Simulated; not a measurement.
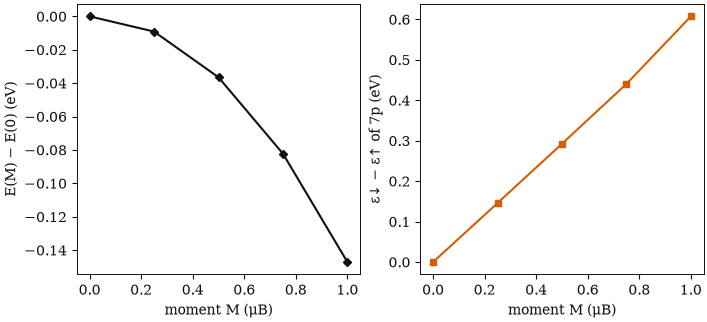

For Lr in [Rn] 5f14 7s2 7p1, the spin moment of the 7p shell is fixed at a series of values. Computed with the in-house radial solver: scalar-relativistic Kohn-Sham, PBEsol, spin-polarised, spherical densities, point nucleus. The plot shows the energy and the exchange splitting.

**Describe both curves.**

The energy falls with the moment, to −0.147 eV at M = 1 μB, the largest moment run; with one electron or hole in the shell the exact energy would hardly depend on M, so most of the fall is the functional's fractional-spin error. A fit E = −I M²/4 gives an exchange integral I of about 0.59 eV, and the exchange splitting grows nearly in proportion to M, to 0.607 eV (0.61 eV per μB).

Cost: 5 timed runs behind this took 0.42 to 0.48 s of wall time each (median 0.46 s), on one thread (processor not recorded).
